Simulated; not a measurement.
# How settings change the result for random alloy of the diamond Si-Ge line, x = 0.375 (64 atoms)

Aim: see how far forces, energy, pressure and gap of random alloy of the diamond Si-Ge line, x = 0.375 (64 atoms) move when the settings change, and what each change costs. A setting counts as converged where the r.m.s. difference of forces stays under 1 % of the r.m.s. force.

Program: an electronic-structure code. Level of theory: Kohn-Sham DFT, PBE, PAW (set soft_2), plane waves. Results are calculated unless marked as measured.

## (1) Set-up

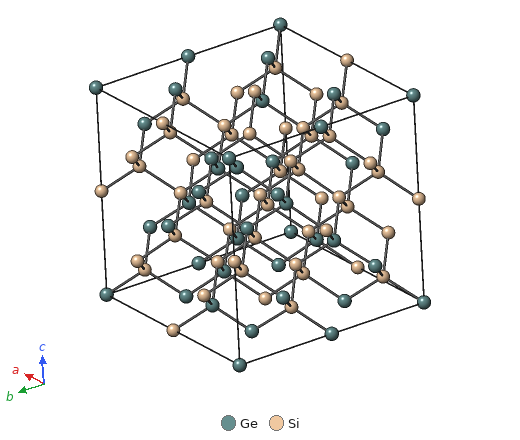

Start, viewed from a free direction; germanium teal, silicon light orange. Bonds to atoms that aren't drawn are left out. Some periodic images of atoms are drawn too.

The cell holds 64 atoms: 24 Ge and 40 Si. Cell: a = 11.156 Å, b = 11.156 Å, c = 11.156 Å, α = 90.0°, β = 90.0°, γ = 90.0°. It derives from Si (diamond Si-Ge) and Ge, repeated 2×2×2. Diamond Si-Ge: 64 atoms, 24 of 64 Si sites given to Ge at random, cell and internal coordinates interpolated linearly between the end members (Vegard's rule); not relaxed, displaced by a Gaussian of 0.02 Å. Lattice constants are starting values near those of PBE.

Limits known from the start: The host structure and its lattice constant were typed by rule, without a check against the phase diagram. Only the Γ point is sampled in the main run, in a cell whose shortest periodic width is 11 Å.

## (2) Plane-wave single point

The first run fixes the reference, at a cutoff of 420 eV.

input.yaml reads:

```yaml
crystal:
  lattice:
    - [11.15625, 0.0, 0.0]
    - [0.0, 11.15625, 0.0]
    - [0.0, 0.0, 11.15625]
  atoms:
    - { symbol: Ge, position: [0.00291, 0.9989, 0.99905] }
    - { symbol: Si, position: [0.12308, 0.12655, 0.12087] }
    - { symbol: Ge, position: [0.00313, 0.24864, 0.25057] }
    - { symbol: Ge, position: [0.12455, 0.37762, 0.37131] }
    - { symbol: Si, position: [0.24942, 0.99931, 0.25203] }
    - { symbol: Si, position: [0.37303, 0.12469, 0.37343] }
    - { symbol: Ge, position: [0.25008, 0.25104, 0.99803] }
    - { symbol: Si, position: [0.37705, 0.37662, 0.1259] }
    - { symbol: Si, position: [0.00161, 0.99877, 0.49978] }
    - { symbol: Si, position: [0.12332, 0.12452, 0.62595] }
    - { symbol: Si, position: [0.99876, 0.24929, 0.74877] }
    - { symbol: Si, position: [0.12348, 0.3738, 0.87498] }
    - { symbol: Ge, position: [0.248, 0.00042, 0.75298] }
    - { symbol: Si, position: [0.37633, 0.12466, 0.87341] }
    - { symbol: Si, position: [0.24866, 0.25303, 0.50009] }
    - { symbol: Si, position: [0.37386, 0.37534, 0.62877] }
    - { symbol: Ge, position: [0.00022, 0.50111, 0.00054] }
    - { symbol: Si, position: [0.12437, 0.62295, 0.12437] }
    - { symbol: Ge, position: [0.99963, 0.75105, 0.2515] }
    - { symbol: Si, position: [0.12667, 0.87551, 0.37659] }
    - { symbol: Si, position: [0.24865, 0.50225, 0.25092] }
    - { symbol: Si, position: [0.37447, 0.62588, 0.37486] }
    - { symbol: Ge, position: [0.25203, 0.75272, 0.00392] }
    - { symbol: Ge, position: [0.3725, 0.87241, 0.1241] }
    - { symbol: Si, position: [0.00029, 0.50157, 0.50057] }
    - { symbol: Ge, position: [0.12137, 0.62445, 0.62648] }
    - { symbol: Ge, position: [0.00041, 0.75137, 0.7496] }
    - { symbol: Ge, position: [0.12464, 0.87533, 0.87574] }
    - { symbol: Si, position: [0.25036, 0.50021, 0.7488] }
    - { symbol: Si, position: [0.37568, 0.62522, 0.87702] }
    - { symbol: Ge, position: [0.25215, 0.75033, 0.49933] }
    - { symbol: Si, position: [0.37385, 0.87576, 0.62514] }
    - { symbol: Si, position: [0.49938, 8.0e-05, 0.99889] }
    - { symbol: Ge, position: [0.62625, 0.1242, 0.1272] }
    - { symbol: Si, position: [0.50072, 0.25106, 0.24804] }
    - { symbol: Si, position: [0.6253, 0.37633, 0.37329] }
    - { symbol: Si, position: [0.74952, 6.0e-05, 0.24754] }
    - { symbol: Si, position: [0.87556, 0.12652, 0.37346] }
    - { symbol: Ge, position: [0.75063, 0.24765, 0.99993] }
    - { symbol: Ge, position: [0.8721, 0.37701, 0.12573] }
    - { symbol: Ge, position: [0.49996, 0.99861, 0.50228] }
    - { symbol: Si, position: [0.62853, 0.12167, 0.62722] }
    - { symbol: Si, position: [0.50292, 0.25061, 0.74785] }
    - { symbol: Ge, position: [0.62655, 0.37468, 0.87392] }
    - { symbol: Si, position: [0.74779, 0.00099, 0.75142] }
    - { symbol: Si, position: [0.87388, 0.12593, 0.87295] }
    - { symbol: Ge, position: [0.75144, 0.25008, 0.49967] }
    - { symbol: Si, position: [0.87482, 0.37656, 0.62635] }
    - { symbol: Si, position: [0.50095, 0.50025, 0.00014] }
    - { symbol: Ge, position: [0.62611, 0.62542, 0.12622] }
    - { symbol: Si, position: [0.49944, 0.74564, 0.25186] }
    - { symbol: Si, position: [0.62892, 0.87579, 0.37482] }
    - { symbol: Si, position: [0.74976, 0.49979, 0.25003] }
    - { symbol: Ge, position: [0.87299, 0.62407, 0.37321] }
    - { symbol: Ge, position: [0.75045, 0.74947, 0.00089] }
    - { symbol: Si, position: [0.87469, 0.87677, 0.12538] }
    - { symbol: Si, position: [0.50393, 0.4966, 0.49884] }
    - { symbol: Ge, position: [0.62662, 0.62953, 0.62455] }
    - { symbol: Ge, position: [0.50008, 0.74959, 0.75239] }
    - { symbol: Si, position: [0.62448, 0.87622, 0.87443] }
    - { symbol: Si, position: [0.74772, 0.50056, 0.7509] }
    - { symbol: Si, position: [0.87732, 0.6248, 0.87389] }
    - { symbol: Si, position: [0.75101, 0.75043, 0.5005] }
    - { symbol: Si, position: [0.87487, 0.87708, 0.62566] }
kpoints:
  mp_grid: { grid: [1, 1, 1] }
hamiltonian:
  xc: pbe
scf:
  occupations: { method: fixed }
output:
  forces: true
  stress: true
  populations: intrinsic
  dos:
    method: { smearing: { sigma: 0.08 } }
    de: 0.1
    projected: { site_lists: { Ge: [Ge], Si: [Si] } }
  eigenvalues: true
  write_density: true
  write_potential: true
  volumetric_format: npy
  elf: true
```

Started as:

```bash
dft run input.yaml --threads 4 --pin off --max-ram 8192MiB --backend cpu --events-out ev --progress --plain --runs-dir out
```

Numbers of over 12 decimals in the logs are rounded to 6 here.

Output:

```text
Engine: dft, aarch64-unknown-linux-gnu
Pseudopotentials: kind: paw
Pseudopotential: Ge, paw, valence charge 14, recommended cutoff 420 eV (normal), Ge.paw
Pseudopotential: Si, paw, valence charge 4, recommended cutoff 420 eV (normal), Si.paw
[... 5 lines on functional and potentials left out ...]
Crystal: 64 atoms, lattice volume = 1388.528 Å³
Basis set: ecut = 420 eV, 27201 PW (Γ), exchange–correlation on 150×150×150 points (8 copies of the dense FFT grid, shifted against one another)
Bands: 312, of which v1, the nominal top of the filled ones, is band 248 counted from 1 (247 counted from 0)
Symmetry: 1 space group operations
Space group: P1 (ITA 1), of the structure as read, at distance tolerance 1.1e-4 Å
k-points: 1
[... 5 lines on functional and potentials left out ...]
Initial density: superposition of atomic densities (neutral atoms: chi_scale 0, normalization atom), corrected by the library's trained network
Initial wavefunctions: pseudopotential atomic-orbital guess
Functional: x = pbe(κ = 0.804, μ = 0.219515), c = pbe(β = 0.066725)
SCF iter   1: F=—  HF=-128502.755376 eV  |F-HF|=—  |Δ(HF+E_count)|=         —  Δρ=1.89e-3  dr2=7.50e-2  ethr=1.77e-3  ⟨swp⟩=5.0  Hψ=1028  notcnv=0  defer=57
preconditioner: auto → Resta (q_TF=auto, 2.298 Å⁻¹)  ε∞=5.0  [insulator: Δε(μ)=0.541 eV  Ē_g=7.951 eV  n_scr=256 (ndim 8)  ℏωp=15.9 eV  f_vac=0.000  ε∞_Penn≈5.0]
SCF iter   2: F=—  HF=-128502.735129 eV  |F-HF|=—  |Δ(HF+E_count)|=   2.02e-2  Δρ=1.09e-3  dr2=2.45e-2  ethr=1.51e-5  ⟨swp⟩=2.0  Hψ=609  notcnv=0  defer=62
SCF iter   3: F=—  HF=-128502.735488 eV  |F-HF|=—  |Δ(HF+E_count)|=   3.59e-4  Δρ=6.35e-4  dr2=5.93e-3  ethr=4.94e-6  ⟨swp⟩=2.0  Hψ=507  notcnv=0  defer=62
SCF iter   4: F=—  HF=-128502.731367 eV  |F-HF|=—  |Δ(HF+E_count)|=   4.12e-3  Δρ=1.82e-4  dr2=6.28e-4  ethr=1.19e-6  ⟨swp⟩=2.0  Hψ=507  notcnv=0  defer=62
SCF iter   5: F=—  HF=-128502.731689 eV  |F-HF|=—  |Δ(HF+E_count)|=   3.22e-4  Δρ=5.79e-5  dr2=4.60e-5  ethr=1.27e-7  ⟨swp⟩=2.0  Hψ=505  notcnv=0  defer=55
SCF iter   6: F=—  HF=-128502.731045 eV  |F-HF|=—  |Δ(HF+E_count)|=   6.44e-4  Δρ=1.03e-5  dr2=1.47e-6  ethr=9.27e-9  ⟨swp⟩=2.0  Hψ=505  notcnv=0  defer=55
SCF iter   7: F=—  HF=-128502.731049 eV  |F-HF|=—  |Δ(HF+E_count)|=   3.91e-6  Δρ=4.54e-6  dr2=2.37e-7  ethr=2.97e-10  ⟨swp⟩=2.0  Hψ=505  notcnv=0  defer=55
SCF iter   8: F=-128502.731049 eV  HF=-128502.731049 eV  |F-HF|=5.01e-8  |Δ(HF+E_count)|=   1.23e-7  Δρ=1.18e-6  dr2=1.61e-8  ethr=2.02e-11  ⟨swp⟩=25.0  Hψ=3400  notcnv=0
SCF 1 converged in 8 iterations: F = -128502.731049 eV  dr2 = 1.61e-8
  greatest PAW one-centre occupation: 0.998 electrons in one spin orbital (limit 2), on the Ge atom at site 27 (counted from 0), in its partial waves of l = 2
SCF converged after 8 iterations
Free energy (F): -128502.731049 eV
Harris-Foulkes:  -128502.731049 eV  (|F-HF|=5.01e-8)
Internal energy: -128502.731049 eV  (E = F + TS)
E sigma→0 (E₀):  -128502.731049 eV
Fermi energy:    6.901628 eV
--- Per-component energies (eV) ---
  E_band       = -3754.025998
  E_kinetic    = 4280.139245
  E_local      = -74383.638719  (includes V_loc(G=0)·N_el)
  E_nonlocal   = 11088.128738
  E_hartree    = 33157.826737
  E_xc         = -4008.123105
  E_vxc        = -3404.626125  (∫ρ·V_xc dr)
  E_paw        = -69008.457170  (= ΣΔE_a)
  E_vpaw       = -7649.692151  (= ΣTr[D̂ρ^β])
  E_aug_tail   = 0.007829  (compensation charges beyond the density's cutoff)
  E_ewald      = -29628.614604
  E_smearing   = -0.000000  (= −TS)
  E_closure    = -0.000000  (closes the sum)
  Σ components = -128502.731049   (vs F -128502.731049, Δ=0.00e0)
--- Forces (eV/Å), atoms counted from 1 ---
  atom   1  Ge    -0.95589515     0.51807615     0.22589445
  atom   2  Si     0.73467309    -0.43614949     0.67303440
  atom   3  Ge    -0.52387893    -0.20981570    -0.40926949
  atom   4  Ge     0.30851468     0.16763926     0.83757043
  atom   5  Si    -0.39147578     0.39509909    -0.30844438
  atom   6  Si     0.08820718     0.42916000     0.13007101
  atom   7  Ge     0.27619389    -0.00617483     0.14222538
  atom   8  Si    -0.12309175     0.23672933     0.08003701
  atom   9  Si    -0.26466678     0.24994334    -0.02163180
  atom  10  Si    -0.02462396     0.34659365    -0.40701649
  atom  11  Si    -0.02380370     0.15173955     0.06581035
  atom  12  Si     0.10571800     0.19280331    -0.63167546
  atom  13  Ge     0.47907218     0.29693740    -0.66035737
  atom  14  Si     0.48884579     0.22344443     0.05324824
[...]
atom  63  Si     0.21320149     0.65253473    -0.15702271
  atom  64  Si    -0.26721218     0.14177580    -0.26288804
  max |Σ_I F_I| component: 5.11e-6 eV/Å
--- Stress (GPa, compression-positive) ---
        0.086383       0.154356      -0.113866
        0.154356       0.098162       0.189066
       -0.113866       0.189066       0.093436
  P = ⅓ Tr σ = 0.0927 GPa (0.927 kbar)
--- Band table (eV) ---
  k-point 0: bands = ["-17.7234", "-17.7171", "-17.7086", "-17.6591", [... 296 levels ...], "11.2314", "11.2658", "11.2743", "11.2778", "11.2873", "11.3023", "11.3229", "11.3346", "11.3508", "11.3712", "11.3999", "11.4064"]
--- intrinsic populations: 64 sites ---
  site symbol       q [e]
     0     Ge     14.0606
     1     Si      3.9382
     2     Ge     14.0348
[...]
63     Si      3.9867
  spilling = -0.000000 (of n_electrons = 496.000000)
```

Run time: 19 s. Hardware: 4 threads of Arm Neoverse V2, shared host; peak memory 1.5 GiB; 72 s of CPU time.

The column dr2 measures how far the density is from self-consistency, as an energy; F and HF (Harris–Foulkes) agree once it is small.

Read from the output:

- free energy: -128502.7310 eV
- free energy per atom: -2007.8552 eV/atom
- SCF cycles: 8
- pressure: 0.09266 GPa
- r.m.s. force component: 0.3808 eV/Å
- longest force: 1.67 eV/Å
- Fermi energy: 6.902 eV
- gap (highest filled to lowest empty level): 0.5321 eV

The r.m.s. force component of 0.38 eV/Å and the pressure of 0.093 GPa set the scale for the differences below.

## (3) K-mesh 2×2×2

Large cells are often run on few k-points; this run checks whether the reference had enough.

input.yaml, the sections that differ from step 2:

```yaml
kpoints:
  mp_grid: { grid: [2, 2, 2] }
output:
  forces: true
  stress: true
  populations: true
  dos:
    method: { smearing: { sigma: 0.08 } }
    de: 0.1
    projected: { site_lists: { Ge: [Ge], Si: [Si] } }
  eigenvalues: true
# crystal, hamiltonian, scf: as in step 2
```

Output:

```text
[...]
Crystal: 64 atoms, lattice volume = 1388.528 Å³
Basis set: ecut = 420 eV, 27201 PW (Γ), exchange–correlation on 150×150×150 points (8 copies of the dense FFT grid, shifted against one another)
Bands: 312, of which v1, the nominal top of the filled ones, is band 248 counted from 1 (247 counted from 0)
Symmetry: 1 space group operations
[...]
k-points: 8
[...]
SCF iter   1: F=—  HF=-128509.822360 eV  |F-HF|=—  |Δ(HF+E_count)|=         —  Δρ=1.36e-3  dr2=4.01e-2  ethr=1.77e-3  ⟨swp⟩=4.8  Hψ=8167  notcnv=0  defer=475
[...]
SCF iter   7: F=—  HF=-128509.808598 eV  |F-HF|=—  |Δ(HF+E_count)|=   1.99e-6  Δρ=4.64e-6  dr2=2.84e-7  ethr=3.92e-10  ⟨swp⟩=2.0  Hψ=4014  notcnv=0  defer=466
SCF iter   8: F=-128509.808598 eV  HF=-128509.808598 eV  |F-HF|=1.44e-8  |Δ(HF+E_count)|=   1.47e-8  Δρ=1.05e-6  dr2=2.80e-8  ethr=2.02e-11  ⟨swp⟩=12.9  Hψ=13882  notcnv=0
SCF 1 converged in 8 iterations: F = -128509.808598 eV  dr2 = 2.80e-8
[...]
SCF converged after 8 iterations
Free energy (F): -128509.808598 eV
[...]
Internal energy: -128509.808598 eV  (E = F + TS)
E sigma→0 (E₀):  -128509.808598 eV
Fermi energy:    6.855792 eV
[...]
Σ components = -128509.808598   (vs F -128509.808598, Δ=0.00e0)
--- Forces (eV/Å), atoms counted from 1 ---
  atom   1  Ge    -0.95304786     0.52012628     0.23774961
  atom   2  Si     0.73131876    -0.42474114     0.65105190
  atom   3  Ge    -0.50470973    -0.23078468    -0.40252533
  atom   4  Ge     0.29189833     0.17151051     0.83734438
[...]
atom  64  Si    -0.26231090     0.15095919    -0.28781423
  max |Σ_I F_I| component: 3.70e-6 eV/Å
--- Stress (GPa, compression-positive) ---
       -0.360880       0.156444      -0.114640
        0.156444      -0.339697       0.186411
       -0.114640       0.186411      -0.343344
  P = ⅓ Tr σ = -0.3480 GPa (-3.480 kbar)
--- Band table (eV; the first three rows and the last of 8) ---
[...]
--- Löwdin populations: 64 sites ---
  site symbol       q [e]
     0     Ge     14.0275
     1     Si      3.9138
     2     Ge     14.0047
[...]
63     Si      3.9544
  spilling = 0.003868 (of n_electrons = 496.000000)
```

It took 2.8 min on 4 threads; peak memory 5.9 GiB; 11 min of CPU time.

The program notes that it cut back its work space to fit the memory limit.

Forces differ from the reference by 10 meV/Å r.m.s., 2.7 % of their size, over a tolerance of 1 %; the energy by -111 meV/atom, the pressure by -0.44 GPa and the gap by +0.011 eV. It took 2.8 min and 8 cycles; the reference's time can't be set against it, since the two runs asked for unlike analyses. This is the tighter run, so the reference isn't converged in this setting (nor is this run shown to be).

(Part 1 of 4 ends here.)

[Logs are printed without paths, hosts, clocks, repeated set-up lines and the standing remarks that a program may print on its own settings, such as how far it seeks lower states.]

[Hosts, paths, dates, database ids (printed as entryN), source tags and the programs' standing remarks are cut or masked in the printed files.]
